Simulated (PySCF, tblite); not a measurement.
# C3H8GeOSi: geometry, infrared bands and NMR shifts

Aim: predict the infrared bands and NMR shifts of C3H8GeOSi (`[SiH3]OC1=[CH][GeH2][CH2]1`).

Programs: tblite 0.8.0 and PySCF 2.14.0, with density-fitted response routines of our own. Each step states its level of theory. These are calculated values for one molecule in the gas phase, unless marked as measured. Atoms count from 0, in the outputs and in this text.

### Step 1. Starting geometry

14 atoms, charge 0, multiplicity 1; geometry from: force field or distance geometry start.

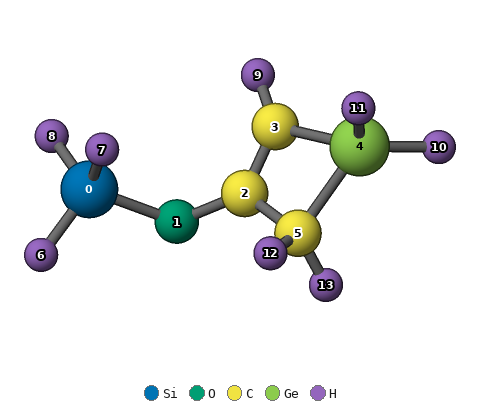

As it starts; silicon blue, oxygen teal, carbon yellow, germanium green, hydrogen purple, atoms numbered.

### Step 2. Geometry optimisation with GFN2-xTB

What the job is given:

```
{"job": {"kind": "relax", "xc": "GFN2-xTB", "basis": "xTB"}, "charge": 0, "multiplicity": 1}
Si     2.598100     0.085800     0.366700
O      1.245000    -0.851400     0.930500
C     -0.069200    -0.383700     0.670900
C     -0.705800     0.624300     1.171600
Ge    -2.299500     0.409600     0.216000
C     -1.058600    -0.913100    -0.267300
H      3.507300    -0.801400    -0.327900
H      2.098400     1.100500    -0.602400
H      3.297700     0.788900     1.445000
H     -0.410300     1.352200     1.946400
H     -3.553900    -0.013800     1.014900
H     -2.571000     1.462200    -0.894300
H     -0.704100    -0.883100    -1.343600
H     -1.374700    -1.977400    -0.068600
```

Launch:

```console
$ OMP_NUM_THREADS=1 python probes_run.py task.json out
```

One launch serves the whole session: the jobs run in the order shown.

The log of the run:

```text
step      E/eV     max force
  0    -494.66260    5.216
  1    -495.09694    3.084
  2    -495.26083    1.158
  3    -495.33425    1.017
  4    -495.42007    0.949
  5    -495.46488    0.500
  6    -495.49542    0.442
  7    -495.51709    0.419
  8    -495.53699    0.517
  9    -495.55086    0.368
 10    -495.56140    0.214
 11    -495.56925    0.194
 12    -495.57537    0.204
 13    -495.57905    0.139
 14    -495.58081    0.128
 15    -495.58222    0.123
 16    -495.58410    0.122
 17    -495.58633    0.142
 18    -495.58856    0.128
 19    -495.59058    0.117
 20    -495.59266    0.133
 21    -495.59501    0.165
 22    -495.59741    0.163
 23    -495.59947    0.114
 24    -495.60130    0.114
 25    -495.60320    0.113
 26    -495.60535    0.136
 27    -495.60779    0.132
 28    -495.61046    0.151
 29    -495.61326    0.145
 30    -495.61605    0.137
 31    -495.61840    0.136
 32    -495.62004    0.098
 33    -495.62131    0.125
 34    -495.62266    0.109
 35    -495.62437    0.134
 36    -495.62644    0.145
 37    -495.62859    0.120
 38    -495.63056    0.141
 39    -495.63240    0.120
 40    -495.63440    0.131
 41    -495.63660    0.130
 42    -495.63875    0.157
 43    -495.64112    0.148
 44    -495.64448    0.174
 45    -495.64854    0.228
 46    -495.65449    0.250
 47    -495.66185    0.240
 48    -495.66881    0.228
 49    -495.67352    0.183
 50    -495.67670    0.195
 51    -495.67656    0.232
 52    -495.68065    0.157
 53    -495.68193    0.122
 54    -495.68363    0.084
 55    -495.68448    0.091
 56    -495.68570    0.089
 57    -495.68671    0.071
 58    -495.68746    0.058
 59    -495.68783    0.049
 60    -495.68803    0.031
 61    -495.68818    0.026
 62    -495.68836    0.037
 63    -495.68864    0.052
 64    -495.68900    0.053
 65    -495.68929    0.036
 66    -495.68946    0.029
 67    -495.68957    0.026
 68    -495.68973    0.029
 69    -495.68995    0.035
 70    -495.69020    0.037
 71    -495.69042    0.038
 72    -495.69060    0.040
 73    -495.69084    0.041
 74    -495.69123    0.044
 75    -495.69183    0.047
 76    -495.69248    0.054
 77    -495.69299    0.044
 78    -495.69334    0.036
 79    -495.69356    0.031
 80    -495.69373    0.032
 81    -495.69393    0.036
 82    -495.69417    0.031
 83    -495.69442    0.031
 84    -495.69464    0.026
 85    -495.69477    0.027
 86    -495.69486    0.029
 87    -495.69501    0.036
 88    -495.69526    0.047
 89    -495.69578    0.053
 90    -495.69610    0.038
 91    -495.69626    0.032
 92    -495.69634    0.032
 93    -495.69642    0.028
 94    -495.69652    0.029
 95    -495.69666    0.039
 96    -495.69685    0.040
 97    -495.69703    0.029
 98    -495.69716    0.027
 99    -495.69724    0.024
100    -495.69735    0.027
101    -495.69754    0.035
102    -495.69788    0.046
103    -495.69833    0.063
104    -495.69875    0.041
105    -495.69897    0.038
106    -495.69917    0.041
107    -495.69944    0.040
108    -495.70006    0.069
109    -495.70061    0.070
110    -495.70097    0.041
111    -495.70109    0.032
112    -495.70116    0.018
113    -495.70120    0.017
114    -495.70130    0.023
115    -495.70134    0.023
116    -495.70140    0.015
117    -495.70143    0.014
118    -495.70146    0.014
119    -495.70147    0.009
```

Hardware: 1 thread of Arm Neoverse N1, shared host.

Along the way: (not every step is listed)

| step | energy from step 0 (eV) | largest force (eV/Å) |
| --- | --- | --- |
| 0 | 0.0000 | 5.2158 |
| 1 | -0.4343 | 3.0835 |
| 2 | -0.5982 | 1.1583 |
| 3 | -0.6716 | 1.0175 |
| 4 | -0.7575 | 0.9486 |
| 5 | -0.8023 | 0.5005 |
| 6 | -0.8328 | 0.4421 |
| 7 | -0.8545 | 0.4195 |
| 8 | -0.8744 | 0.5173 |
| 18 | -0.9260 | 0.1279 |
| 28 | -0.9479 | 0.1505 |
| 38 | -0.9680 | 0.1415 |
| 48 | -1.0062 | 0.2279 |
| 58 | -1.0249 | 0.0576 |
| 68 | -1.0271 | 0.0288 |
| 78 | -1.0307 | 0.0365 |
| 88 | -1.0327 | 0.0474 |
| 98 | -1.0346 | 0.0266 |
| 108 | -1.0375 | 0.0685 |
| 114 | -1.0387 | 0.0227 |
| 115 | -1.0387 | 0.0228 |
| 116 | -1.0388 | 0.0150 |
| 117 | -1.0388 | 0.0136 |
| 118 | -1.0389 | 0.0142 |
| 119 | -1.0389 | 0.0093 |

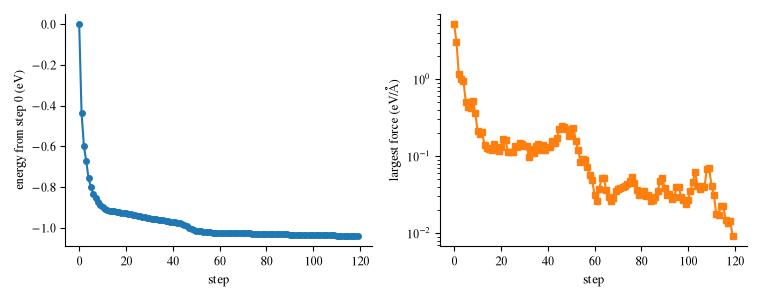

Energy and force, step by step.

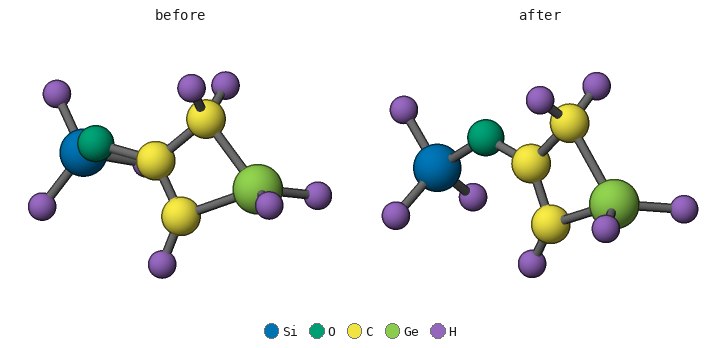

The geometry before (left) and after (right).

Distances of close pairs at the start and the end, largest changes first:

| bond | before (Å) | after (Å) | change (Å) |
| --- | --- | --- | --- |
| Ge4–C5 | 1.877 | 1.999 | +0.122 |
| Si0–O1 | 1.740 | 1.630 | -0.110 |
| O1–C2 | 1.419 | 1.334 | -0.084 |
| C3–Ge4 | 1.871 | 1.939 | +0.069 |
| C2–C3 | 1.293 | 1.342 | +0.049 |
| C2–C5 | 1.463 | 1.509 | +0.046 |
| Ge4–H11 | 1.554 | 1.509 | -0.045 |
| C5–H12 | 1.134 | 1.089 | -0.045 |

The end geometry stands in the next job.

### Step 3. Infrared spectrum with GFN2-xTB

What the job is given:

```
{"job": {"kind": "ir", "xc": "GFN2-xTB", "basis": "xTB"}, "charge": 0, "multiplicity": 1}
Si     2.639888     0.095662     0.518812
O      1.229971    -0.572283     0.047074
C     -0.041183    -0.192694     0.191448
C     -0.552139     0.893266     0.792962
Ge    -2.376698     0.380235     0.382174
C     -1.168784    -1.027244    -0.363776
H      3.553908    -0.899436    -0.017872
H      2.802968     1.422051    -0.078141
H      2.690041     0.210311     1.976787
H      0.013418     1.670405     1.278401
H     -3.303376    -0.022320     1.503271
H     -3.173267     1.202738    -0.600351
H     -1.111437    -1.136855    -1.445756
H     -1.203989    -2.024307     0.072825
```

The log of the run:

```text
mode    cm-1     km/mol
  1      60.9      0.91
  2      95.6      0.17
  3     113.4      0.39
  4     170.0      0.39
  5     315.1      6.09
  6     425.3     30.06
  7     426.2     10.30
  8     463.6     11.63
  9     519.8     15.77
 10     557.0    141.35
 11     572.8     24.71
 12     602.5     69.62
 13     623.9     76.36
 14     703.1     65.36
 15     714.7    122.88
 16     752.7    239.07
 17     798.9    292.10
 18     799.5      6.64
 19     808.9    121.65
 20     816.0    453.07
 21     841.6     86.29
 22     964.7    103.14
 23    1048.5      0.65
 24    1116.7     34.72
 25    1123.8     62.21
 26    1271.6    311.05
 27    1434.1      5.95
 28    1611.0    274.99
 29    1893.0    312.17
 30    1958.8    550.18
 31    2245.2    396.37
 32    2269.7    161.28
 33    2348.5    254.97
 34    2968.9     33.95
 35    2984.7     29.28
 36    3083.0     59.07
```

Hardware: 1 thread of Arm Neoverse N1, shared host.

Which atoms move in the most intense modes:

| cm⁻¹ | km/mol | atoms |
| --- | --- | --- |
| 799 | 292.1 | H8 32 %, H7 31 %, H6 24 % |
| 816 | 453.1 | H7 29 %, H8 28 %, H10 15 %, H11 15 % |
| 1272 | 311.1 | C2 60 %, O1 20 % |
| 1611 | 275.0 | C2 60 %, C3 34 % |
| 1893 | 312.2 | H10 52 %, H11 48 % |
| 1959 | 550.2 | H11 51 %, H10 47 % |
| 2245 | 396.4 | H7 53 %, H8 42 % |
| 2348 | 255.0 | H6 97 % |

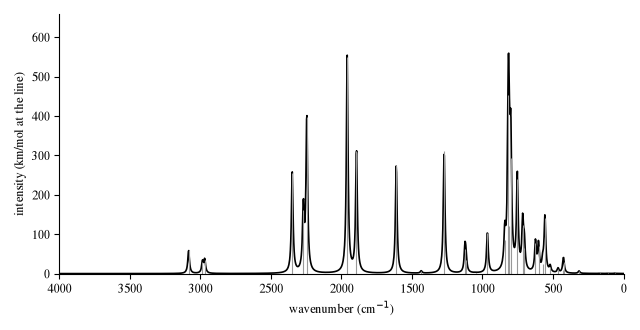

The infrared spectrum from these modes, unscaled. Lines are broadened to a width of 14 cm⁻¹ (Lorentzian).

### Step 4. Shielding tensors: PBE0/pcSseg-1

Same as in step 3 but for these lines:

```diff
@@ -1,2 +1,2 @@
-{"job": {"kind": "ir", "xc": "GFN2-xTB", "basis": "xTB"}, "charge": 0, "multiplicity": 1}
+{"job": {"kind": "nmr", "xc": "PBE0", "basis": "pcSseg-1"}, "charge": 0, "multiplicity": 1}
 Si     2.639888     0.095662     0.518812
```

Level: GIAO PBE0/pcSseg-1 NMR shielding, non-relativistic, gas phase.

The log of the run:

```text
coarse grid: 54328 points
cycle   1  E = -2559.8361624959  dE =  1.478e-01  |g| = 1.065e+00  |ddm| = 3.587e+00
cycle   2  E = -2559.7140939648  dE =  1.221e-01  |g| = 1.288e+00  |ddm| = 1.485e+00
cycle   3  E = -2559.9536067182  dE = -2.395e-01  |g| = 1.966e-01  |ddm| = 1.076e+00
cycle   4  E = -2559.9597001695  dE = -6.093e-03  |g| = 8.562e-02  |ddm| = 2.053e-01
cycle   5  E = -2559.9610286583  dE = -1.328e-03  |g| = 2.201e-02  |ddm| = 7.883e-02
cycle   6  E = -2559.9611474020  dE = -1.187e-04  |g| = 5.142e-03  |ddm| = 2.213e-02
cycle   7  E = -2559.9611522593  dE = -4.857e-06  |g| = 1.388e-03  |ddm| = 5.229e-03
final grid: 112776 points
cycle   8  E = -2559.9611425603  dE =  4.833e-07  |g| = 1.978e-03  |ddm| = 3.519e-03
cycle   9  E = -2559.9611410823  dE =  1.478e-06  |g| = 3.131e-03  |ddm| = 4.581e-03
cycle  10  E = -2559.9611435838  dE = -2.502e-06  |g| = 3.335e-04  |ddm| = 2.814e-03
cycle  11  E = -2559.9611436093  dE = -2.550e-08  |g| = 7.071e-05  |ddm| = 3.065e-04
cycle  12  E = -2559.9611436104  dE = -1.010e-09  |g| = 9.101e-06  |ddm| = 6.599e-05
cycle  13  E = -2559.9611436104  dE = -1.091e-11  |g| = 1.704e-06  |ddm| = 7.052e-06
converged SCF energy = -2559.9611436104

GIAO shielding tensors (ppm)
atom      isotropic    diamagn.    paramagn.     s11        s22        s33       span
  0 Si     392.164     880.446    -488.282    355.862    357.634    462.997    107.135
  1 O      201.831     398.570    -196.739     97.784    224.675    283.033    185.249
  2 C       15.835     251.182    -235.347    -93.064     48.272     92.297    185.361
  3 C       83.701     259.992    -176.291      3.093    108.447    139.563    136.470
  4 Ge    1538.931    2755.614   -1216.683   1409.794   1519.978   1687.021    277.227
  5 C      159.078     251.424     -92.346    134.955    155.098    187.181     52.226
  6 H       26.901      29.333      -2.433     23.102     25.559     32.041      8.939
  7 H       26.695      29.891      -3.196     23.632     25.161     31.293      7.661
  8 H       26.701      29.552      -2.851     23.632     25.152     31.318      7.687
  9 H       27.070      33.715      -6.645     23.908     26.031     31.269      7.361
 10 H       27.144      28.344      -1.200     20.420     22.068     38.944     18.523
 11 H       27.149      28.415      -1.266     20.421     22.073     38.954     18.533
 12 H       29.358      30.217      -0.859     25.528     27.202     35.345      9.816
 13 H       29.358      29.851      -0.493     25.522     27.198     35.354      9.832
```

It took 47 s on 1 thread of Arm Neoverse N1, shared host; peak memory 0.84 GiB.

Shifts follow as δ = σ(reference) − σ, with reference shieldings (ppm) from runs at the same level and on the same kind of geometry: 1H TMS 31.72, 13C TMS 186.9, 29Si TMS 349.2, 17O H2O 336.1, 73Ge GeMe4 1331. The references are single molecules in the gas phase, so shifts against H2O, NH3, PH3, H3PO4 or CFCl3 are not on the usual liquid scales and can be off by tens of ppm. Atoms listed in one row are averaged.

| atoms | environment | σ (ppm) | δ (ppm) |
| --- | --- | --- | --- |
| C2 | alkene carbon bearing oxygen | 15.8 | 171.1 |
| C3 | β carbon of an enol-ether or enamine type C=C | 83.7 | 103.2 |
| C5 | allylic sp3 CH2 bonded to Ge | 159.1 | 27.8 |
| H6, H7, H8 | hydrogen on a silicon bonded to O | 26.77 | 4.95 |
| H9 | hydrogen on a β carbon of an enol-ether or enamine type C=C | 27.07 | 4.65 |
| H10, H11 | hydrogen on a germanium bonded to 2 C, in a 4-membered ring | 27.15 | 4.57 |
| H12, H13 | hydrogen on an allylic sp3 CH2 bonded to Ge | 29.36 | 2.36 |
| Si0 | silicon bonded to O, 3 H | 392.2 | -43.0 |
| O1 | oxygen bonded to C, Si | 201.8 | 134.2 |
| Ge4 | germanium bonded to 2 C, 2 H, in a 4-membered ring | 1539 | -208 |

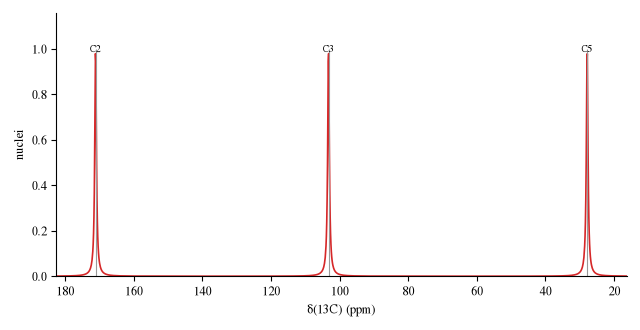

13C lines at the computed shifts, without couplings. Lines are broadened to a width of 0.57 ppm (Lorentzian).

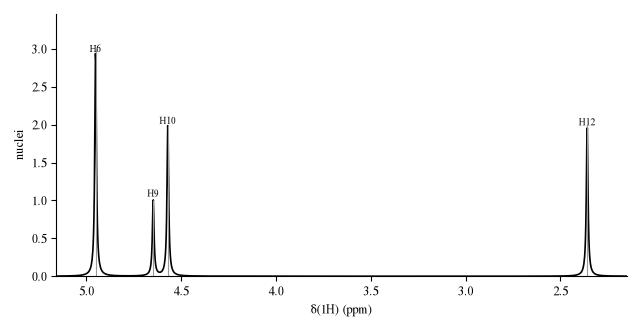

1H lines at the computed shifts, without couplings. Lines are broadened to a width of 0.01 ppm (Lorentzian).

Charges from the same density, by scheme (e):

| atoms | Mulliken | IAO | Hirshfeld | ESP fit |
| --- | --- | --- | --- | --- |
| Si0 | 0.69 | 0.87 | 0.40 | 0.58 |
| O1 | -0.59 | -0.57 | -0.19 | -0.42 |
| C2 | 0.22 | 0.23 | 0.08 | 0.59 |
| C3 | -0.43 | -0.50 | -0.20 | -0.68 |
| Ge4 | 0.49 | 0.64 | 0.33 | 0.56 |
| C5 | -0.41 | -0.51 | -0.16 | -0.72 |

Hirshfeld charges:

Si0 0.40; O1 -0.19; C2 0.08; C3 -0.20; Ge4 0.33; C5 -0.16; H6 -0.07; H7 -0.08; H8 -0.08; H9 0.03; H10 -0.07; H11 -0.07; H12 0.04; H13 0.04

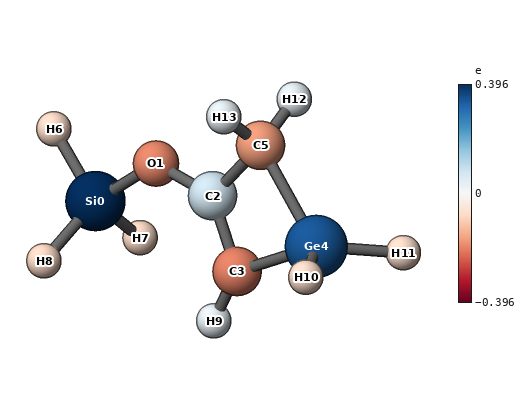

Hirshfeld charges, as colours on the atoms.

Mayer bond orders: Si0–O1 0.91, O1–C2 0.97, C2–C3 1.72, C3–Ge4 0.94, Ge4–C5 0.93, C5–C2 0.99.

Ring of atoms C2, C3, Ge4, C5: NICS(0) -4.0, NICS(1) -3.0, NICS(1)zz 1.8 ppm (means of both faces).

### Step 5. Results

```
                                                              quantity                       value
                             strongest single infrared mode (GFN2-xTB)       1959 cm⁻¹, 550 km/mol
                                          zero-point energy (GFN2-xTB)               56.5 kcal/mol
                                13C shifts against TMS (PBE0/pcSseg-1)      171.1, 103.2, 27.8 ppm
1H shifts against TMS (PBE0/pcSseg-1, means over atoms taken as alike)  4.95, 4.65, 4.57, 2.36 ppm
                               29Si shifts against TMS (PBE0/pcSseg-1)                   -43.0 ppm
                                17O shifts against H2O (PBE0/pcSseg-1)                   134.2 ppm
                             73Ge shifts against GeMe4 (PBE0/pcSseg-1)                    -208 ppm
```

What this shows: Relaxing lowered the energy by 1.039 eV in 119 steps; the close pair that moved most is Ge4–C5, from 1.877 to 1.999 Å. No mode is imaginary among the 36: a minimum at this level. The strongest single mode, at 1959 cm⁻¹, moves mainly H11 and H10. Unscaled tight-binding wavenumbers are off by several per cent, some by more. Its intensities can rank the bands wrongly. The most deshielded carbon is C2 (alkene carbon bearing oxygen), at 171.1 ppm: an sp2 carbon further deshielded by the attached heteroatom. At PBE0/pcSseg-1: The widest tensor belongs to Ge4: span 277 ppm, with a paramagnetic part of -1217 ppm. Spin-orbit coupling is left out, which matters for shieldings and couplings at and beside the heavy atoms.
